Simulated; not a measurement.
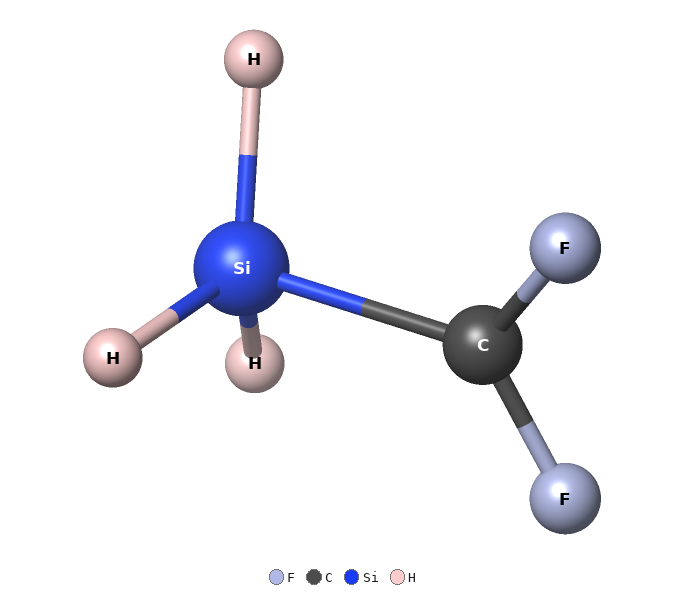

State: charge +1, singlet. The geometry was computed by an optimisation with PBE0-D4/def2-TZVP. No frequency run is at hand to confirm it as a minimum. Method: RKS PBE0-D4/def2-TZVPP.

Computed properties:

The species is CH₃F₂Si⁺.
- HOMO energy (Kohn–Sham orbital): −16.18 eV
- LUMO energy (Kohn–Sham orbital): −9.64 eV
- HOMO–LUMO gap: 6.53 eV
- dispersion correction: −6.9 kJ/mol

The PBE0-D4/def2-TZVPP run behind this (7 atoms in its input) took 2 s of wall time on 2 threads of Arm Neoverse V2. The host was shared with other jobs. The program was a development build.
